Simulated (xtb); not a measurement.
## Property calculation of C2H7GaN

System: C2H7GaN, multiplicity 2, SMILES [CH2][N](C)[GaH2].
Method: GFN1-xTB, GBSA solvent acetonitrile (xtb 6.7.1).

The geometry comes from this level: GFN2-xTB.

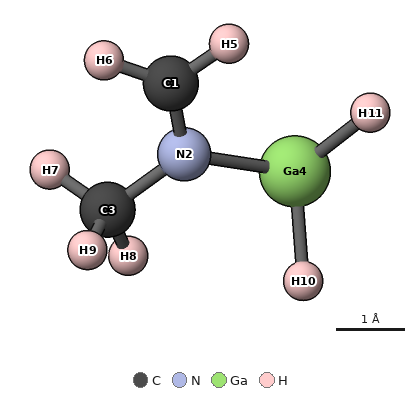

Figure 1. The structure (ball-and-stick view, seen at a tilt; atoms are numbered from 1 in the order of the input). Sticks mark near contacts.

The input (struc.tmol):
```
$coord
     -0.267282863067      2.712796338207      0.594224379889  c
      0.027476617852      0.332024880097      0.056200454946  n
     -0.430517405712     -1.511478543521      2.015525192742  c
      0.054631982263     -1.006052394228     -3.494235885262  ga
      0.129238369663      4.071074784804     -0.874432969648  h
     -1.045793334629      3.346327021487      2.377521129175  h
     -2.178457379207     -1.135158483063      3.055781629826  h
     -0.527706020302     -3.380833420523      1.132323893876  h
      1.145381901397     -1.508625057072      3.351920610816  h
      2.023348658898     -3.347706521558     -3.114457625996  h
      1.069679472844      1.427612498110     -5.100351913104  h
$end
```

Hardware: 1 thread of Arm Neoverse V1, 24 GiB of memory available, shared host.

Command:
```bash
xtb struc.tmol --molden -u 1 --lmo --gfn 1 --gbsa acetonitrile bar1M --parallel 1 | tee xtb.out
```

What the program printed:
```
* xtb version 6.7.1
   ID    Z sym.   atoms
    1    6 c      1, 3
    2    7 n      2
    3   31 ga     4
    4    1 h      5-11

           -------------------------------------------------
          |                Calculation Setup                |
           -------------------------------------------------

          program call               : xtb struc.tmol --molden -u 1 --lmo --gfn 1 --gbsa acetonitrile bar1M --parallel 1
          coordinate file            : struc.tmol
          omp threads                :                     1

           -------------------------------------------------
          |                 G F N 1 - x T B                 |
           -------------------------------------------------

      * Hamiltonian:
        H0-scaling (s, p, d)           1.850000    2.250000    2.000000
        zeta-weighting                 0.000000
      * Dispersion:
        s8                             2.400000
        a1                             0.630000
        a2                             5.000000
        s9                             0.000000
      * Repulsion:
        kExp                           1.500000
        rExp                           1.000000
      * Coulomb:
        alpha                          2.000000
        third order                    atomic
        anisotropic                    false
      * Halogen bond correction:
        rad-scale                      1.300000
        damping                        0.440000

      * Solvation model:               GBSA
        Solvent                        acetonitrile
        Parameter file                 internal GFN1-xTB/GBSA
        Dielectric constant                3.7500E+01
        Reference state                gsolv [1 bar gas/1 M solution]
        Free energy shift                  7.2514E-03 Eh       4.5503E+00 kcal/mol
        Temperature                        2.9815E+02 K
        Density                            7.8600E-01 kg/L
        Solvent mass                       4.1050E+01 g/mol
        Interaction kernel             Still
        Born radius scaling (c1)           1.4775E+00
        Born radii integrator          GBOBC
        Born offset                        1.6583E-02 a0       3.1337E-02 AA
        H-bond correction              true
        Ion screening                  false
        Surface tension                    1.0000E-05 Eh       1.5569E+01 dyn/cm
        Grid points                               230 per atom

          ...................................................
          :                      SETUP                      :
          :.................................................:
          :  # basis functions                  36          :
          :  # atomic orbitals                  35          :
          :  # shells                           23          :
          :  # electrons                        23          :
          :  # halogen bonds                     0          :
          :  max. iterations                   250          :
          :  Hamiltonian                  GFN1-xTB          :
          :  restarted?                      false          :
          :  GBSA solvation                   true          :
          :  PC potential                    false          :
          :  electronic temp.          300.0000000     K    :
          :  accuracy                    1.0000000          :
          :  -> integral cutoff          0.2500000E+02      :
          :  -> integral neglect         0.1000000E-07      :
          :  -> SCF convergence          0.1000000E-05 Eh   :
          :  -> wf. convergence          0.2000000E-04 e    :
          :  Broyden damping             0.4000000          :
          :  net charge                          0          :
          :  unpaired electrons                  1          :
          ...................................................

 iter      E             dE          RMSdq      gap      omega  full diag
   1    -12.5038871 -0.125039E+02  0.649E+00    2.15       0.0  T
   2    -12.5623528 -0.584657E-01  0.429E+00    1.16       1.0  T
   3    -12.5596442  0.270851E-02  0.128E+00    1.34       1.0  T
   4    -12.5649053 -0.526106E-02  0.346E-01    1.17       1.0  T
   5    -12.5656599 -0.754578E-03  0.108E-01    1.20       1.0  T
   6    -12.5657794 -0.119474E-03  0.842E-03    1.19       3.6  T
   7    -12.5657796 -0.239644E-06  0.495E-03    1.19       6.1  T
   8    -12.5657798 -0.208152E-06  0.122E-03    1.19      24.8  T
   9    -12.5657798 -0.149588E-07  0.211E-04    1.19     143.2  T
  10    -12.5657798 -0.427507E-09  0.427E-05    1.19     706.8  T
  11    -12.5657798 -0.100879E-10  0.337E-06    1.19    8942.2  T

   *** convergence criteria satisfied after 11 iterations ***

         #    Occupation            Energy/Eh            Energy/eV
      -------------------------------------------------------------
         1        2.0000           -0.7793164             -21.2063
       ...           ...                  ...                  ...
         6        2.0000           -0.5546882             -15.0938
         7        2.0000           -0.5328371             -14.4992
         8        2.0000           -0.5101302             -13.8813
         9        2.0000           -0.4726193             -12.8606
        10        2.0000           -0.4540932             -12.3565
        11        2.0000           -0.4471671             -12.1680
        12        1.0000           -0.3191252              -8.6838 (HOMO)
        13                         -0.2754150              -7.4944 (LUMO)
        14                         -0.1552145              -4.2236
        15                         -0.1361699              -3.7054
        16                         -0.1211953              -3.2979
        17                         -0.1132910              -3.0828
       ...                                ...                  ...
        35                          0.7689363              20.9238
      -------------------------------------------------------------
                  HL-Gap            0.0437103 Eh            1.1894 eV
             Fermi-level           -0.3402081 Eh           -9.2575 eV

 localization/xTB-IFF output generation
 averaging CT terms over            1  occ. levels
 averaging CT terms over            1  virt. levels
 dipole moment (au) with gauge at origin
     X       Y       Z
  -1.0024   0.1385   1.2056  total (Debye):    4.001
cpu  time for init local
 initialization of trafo matrix to unity

 converged in     10 iterations, threshold :   0.99827052D-06
 lmo centers(Z=2) and atoms on file <lmocent.coord>
 LMO Fii/eV  ncent    charge center   contributions...
    1 sigma -17.16   1.89  -0.19992  -0.45988   0.92108    2  N :  0.59    3  C :  0.43
    2 pi    -15.63   2.05  -0.58951   1.43825   0.08473    2  N :  0.52    1  C :  0.47
    3 pi    -15.59   2.02   0.32213   1.53784   0.46722    1  C :  0.50    2  N :  0.49
    4 sigma -15.35   2.00  -0.78762   3.13546   1.78137    1  C :  0.51    6  H :  0.49
    5 sigma -15.34   2.00   0.60570  -1.48617   2.86442    3  C :  0.52    9  H :  0.48
    6 sigma -15.34   2.01   0.01704   3.62266  -0.36648    1  C :  0.52    5  H :  0.48
    7 sigma -15.31   1.99  -1.58631  -1.25134   2.68099    3  C :  0.52    7  H :  0.49
    8 sigma -15.28   2.00  -0.49983  -2.74147   1.41871    3  C :  0.52    8  H :  0.48
    9 sigma -15.06   1.34   0.36896   0.05905  -0.66013    2  N :  0.85    4  Ga:  0.14
   10 sigma -12.98   1.99   1.66071  -2.88737  -3.16889   10  H :  0.60    4  Ga:  0.38
   11 sigma -12.94   1.99   0.89333   1.00569  -4.77085   11  H :  0.60    4  Ga:  0.38
   12 pi    -10.30   1.99  -0.79534  -0.55545  -2.35983    4  Ga:  0.67    2  N :  0.22    1  C :  0.09
 starting deloc pi regularization ...
 thr    2.2000000000000002      # pi deloc LMO           2
 files:
 coordprot.0/xtbscreen.xyz/xtblmoinfo/lmocent.coord
 with protonation site input, xtbdock and
 LMO center info written

 SCC (total)                   0 d,  0 h,  0 min,  0.010 sec
 SCC setup                      ...        0 min,  0.000 sec (  2.196%)
 Dispersion                     ...        0 min,  0.000 sec (  0.227%)
 classical contributions        ...        0 min,  0.000 sec (  0.082%)
 integral evaluation            ...        0 min,  0.002 sec ( 15.686%)
 iterations                     ...        0 min,  0.003 sec ( 25.801%)
 molecular gradient             ...        0 min,  0.003 sec ( 28.815%)
 printout                       ...        0 min,  0.003 sec ( 27.058%)

         :::::::::::::::::::::::::::::::::::::::::::::::::::::
         ::                     SUMMARY                     ::
         :::::::::::::::::::::::::::::::::::::::::::::::::::::
         :: total energy             -12.433965279993 Eh    ::
         :: w/o Gsasa/hb/shift       -12.431458425530 Eh    ::
         :: gradient norm              0.024520575930 Eh/a0 ::
         :: HOMO-LUMO gap              1.189417516240 eV    ::
         ::.................................................::
         :: SCC energy               -12.565779821341 Eh    ::
         :: -> electrostatic           0.016895137293 Eh    ::
         :: -> Gsolv                  -0.008760131295 Eh    ::
         ::    -> Gelec               -0.006253276832 Eh    ::
         ::    -> Gsasa               -0.009376121689 Eh    ::
         ::    -> Ghb                 -0.000382166372 Eh    ::
         ::    -> Gshift               0.007251433598 Eh    ::
         :: repulsion energy           0.135023476393 Eh    ::
         :: dispersion energy         -0.003208935045 Eh    ::
         :: halogen bond corr.         0.000000000000 Eh    ::
         :: add. restraining           0.000000000000 Eh    ::
         :: total charge              -0.000000000000 e     ::
         :::::::::::::::::::::::::::::::::::::::::::::::::::::

           -------------------------------------------------
          |                Property Printout                |
           -------------------------------------------------

    * Orbital Energies and Occupations

         #    Occupation            Energy/Eh            Energy/eV
      -------------------------------------------------------------
         1        2.0000           -0.7793164             -21.2063
         2        2.0000           -0.6532164             -17.7749
         3        2.0000           -0.6166281             -16.7793
         4        2.0000           -0.5794854             -15.7686
         5        2.0000           -0.5588204             -15.2063
         6        2.0000           -0.5546882             -15.0938
         7        2.0000           -0.5328371             -14.4992
         8        2.0000           -0.5101302             -13.8813
         9        2.0000           -0.4726193             -12.8606
        10        2.0000           -0.4540932             -12.3565
        11        2.0000           -0.4471671             -12.1680
        12        1.0000           -0.3191252              -8.6838 (HOMO)
        13                         -0.2754150              -7.4944 (LUMO)
        14                         -0.1552145              -4.2236
        15                         -0.1361699              -3.7054
        16                         -0.1211953              -3.2979
        17                         -0.1132910              -3.0828
        18                         -0.0889406              -2.4202
        19                         -0.0796564              -2.1676
        20                         -0.0642422              -1.7481
        21                         -0.0540337              -1.4703
        22                         -0.0487176              -1.3257
        23                         -0.0150248              -0.4088
       ...                                ...                  ...
        35                          0.7689363              20.9238
      -------------------------------------------------------------
                  HL-Gap            0.0437103 Eh            1.1894 eV
             Fermi-level           -0.3402081 Eh           -9.2575 eV

  Mulliken/CM5 charges         n(s)   n(p)   n(d)
     1      0.06107  0.04402   1.014  2.925  0.000
     2     -0.27939 -0.53642   1.517  3.763  0.000
     3      0.05285 -0.03210   0.994  2.953  0.000
     4      0.24533  0.19379   1.369  1.248  0.137
     5      0.04082  0.10593   0.959  0.000  0.000
     6      0.03738  0.09994   0.963  0.000  0.000
     7      0.04450  0.10496   0.956  0.000  0.000
     8      0.04270  0.10632   0.957  0.000  0.000
     9      0.04924  0.11056   0.951  0.000  0.000
    10     -0.14798 -0.09890   1.148  0.000  0.000
    11     -0.14652 -0.09809   1.147  0.000  0.000

Wiberg/Mayer (AO) data.
largest (>0.10) Wiberg bond orders for each atom

 ---------------------------------------------------------------------------
     #   Z sym  total        # sym  WBO       # sym  WBO       # sym  WBO
 ---------------------------------------------------------------------------
     1   6      3.881 --     2      1.600     6      0.972     5      0.967
                             4      0.230
     2   7      3.376 --     1      1.600     3      0.986     4      0.705
     3   6      3.968 --     2      0.986     7      0.976     9      0.972
                             8      0.970
     4  31      2.728 --    11      0.853    10      0.852     2      0.705
                             1      0.230
     5   1      1.010 --     1      0.967
     6   1      1.001 --     1      0.972
     7   1      1.002 --     3      0.976
     8   1      1.012 --     3      0.970
     9   1      1.006 --     3      0.972
    10   1      0.981 --     4      0.852
    11   1      0.982 --     4      0.853
 ---------------------------------------------------------------------------

Topologies differ in total number of bonds
Writing topology from bond orders to xtbtopo.mol

MOs/occ written to file <molden.input>

 dipole moment from electron density (au)
     X       Y       Z
  -1.0024   0.1385   1.2056  total (Debye):    4.001

           -------------------------------------------------
          | TOTAL ENERGY              -12.433965279993 Eh   |
          | GRADIENT NORM               0.024520575930 Eh/α |
          | HOMO-LUMO GAP               1.189417516240 eV   |
           -------------------------------------------------

------------------------------------------------------------------------
------------------------------------------------------------------------
 total:
 *  cpu-time:     0 d,  0 h,  0 min,  0.017 sec
 * ratio c/w:     1.000 speedup
 SCF:
 *  cpu-time:     0 d,  0 h,  0 min,  0.010 sec
 * ratio c/w:     1.000 speedup
```

File xtblmoinfo:
```
11
 6       -0.2672828631        2.7127963382        0.5942243799  0.6107402983E-01
 7        0.0274766179        0.3320248801        0.0562004549 -0.2793918140E+00
 6       -0.4305174057       -1.5114785435        2.0155251927  0.5285164189E-01
31        0.0546319823       -1.0060523942       -3.4942358853  0.2453275844E+00
 1        0.1292383697        4.0710747848       -0.8744329696  0.4082114781E-01
 1       -1.0457933346        3.3463270215        2.3775211292  0.3737999677E-01
 1       -2.1784573792       -1.1351584831        3.0557816298  0.4449668109E-01
 1       -0.5277060203       -3.3808334205        1.1323238939  0.4270247112E-01
 1        1.1453819014       -1.5086250571        3.3519206108  0.4924235360E-01
 1        2.0233486589       -3.3477065216       -3.1144576260 -0.1479831503E+00
 1        1.0696794728        1.4276124981       -5.1003519131 -0.1465209422E+00
   12    1.57399693   -0.27541496   -0.31912525  -12.56577982
 1       -0.1999218464       -0.4598796964        0.9210779071
 3       -0.5895059705        1.4382534027        0.0847287402
 3        0.3221344650        1.5378367901        0.4672231078
 1       -0.7876214385        3.1354620457        1.7813725471
 1        0.6057040095       -1.4861690998        2.8644163609
 1        0.0170418080        3.6226558685       -0.3664795160
 1       -1.5863136053       -1.2513375282        2.6809859276
 1       -0.4998309016       -2.7414658070        1.4187126160
 1        0.3689645231        0.0590537786       -0.6601275206
 1        1.6607141495       -2.8873658180       -3.1688938141
 1        0.8933257461        1.0056928396       -4.7708458900
 3       -0.7953388691       -0.5554528832       -2.3598339558
  0.286421  0.096792  0.000780  0.460488  0.000669  0.002268  0.003911  0.000525  0.004286  0.068596
  0.075263
  0.328715  0.294045  0.001125  0.261696  0.000754  0.000015  0.003887  0.001101  0.009345  0.052470
  0.046847
```

Standard error:
```
normal termination of xtb
```

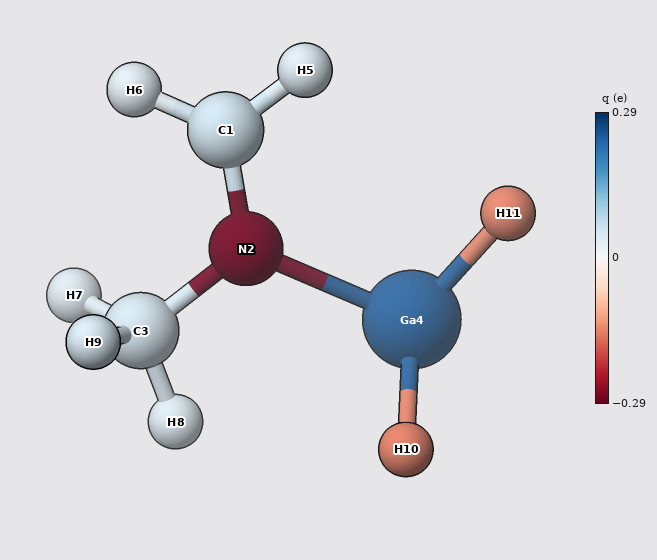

Figure 2. Mulliken charges, as the colour of each atom (ball-and-stick view, seen at a tilt; atoms are numbered from 1 in the order of the input). By element: C +0.05 to +0.06, N −0.28, Ga +0.25 and H −0.15 to +0.05 e.

Results in brief:

- outcome: converged
- electrons treated: 23
- total energy: −12.433965 hartree
- dispersion energy: −0.003209 hartree
- solvation energy: −0.008760 hartree
- basis functions: 36
- dipole moment: 4.00 D
- peak memory: 0.072 GiB
